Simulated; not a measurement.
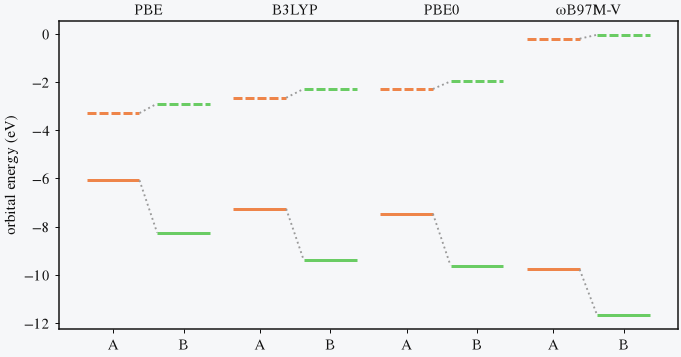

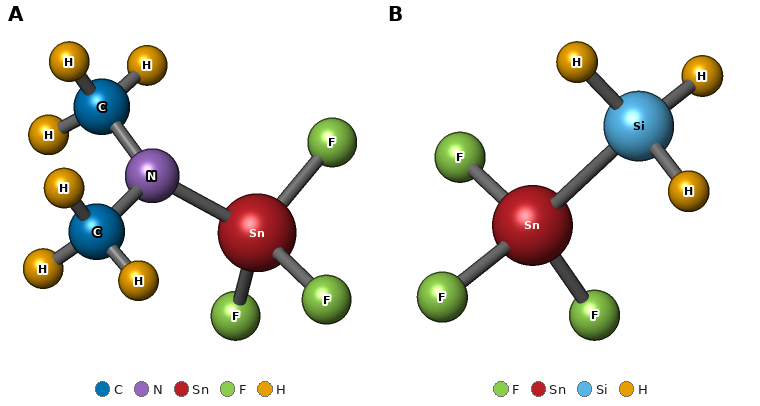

One change: A, C₂H₆F₃NSn (SMILES C[N](C)[Sn]([F])([F])[F]), becomes B, SnSiH₃F₃ (SMILES [F][Sn]([F])([F])[SiH3]). C₂H₆N (bound through N) on Sn is replaced by SiH₃. HOMO (solid) and LUMO (dashed) computed in def2-TZVPP at PBE0-D4/def2-TZVP geometries, both minima by their frequencies, gas phase.

What does the change do to HOMO and LUMO?

Answer. PBE: the HOMO falls by 2.17 eV, the LUMO rises by 0.39 eV, and the separation goes from 2.79 to 5.35 eV. B3LYP: the HOMO falls by 2.14 eV, the LUMO rises by 0.37 eV, and the separation goes from 4.61 to 7.12 eV. PBE0: the HOMO falls by 2.15 eV, the LUMO rises by 0.32 eV, and the separation goes from 5.18 to 7.64 eV. ωB97M-V: the HOMO falls by 1.91 eV, the LUMO rises by 0.16 eV, and the separation goes from 9.58 to 11.65 eV.

Do the functionals agree on the effect?

Answer. They agree on the direction for both levels; the HOMO shift lies between −2.17 and −1.91 eV and the LUMO shift between 0.16 and 0.39 eV, while the separations themselves differ by up to 6.8 eV between functionals.

Known limits of this run: core potentials past krypton; spin-orbit coupling is left out, and with Sn it can shift these values.
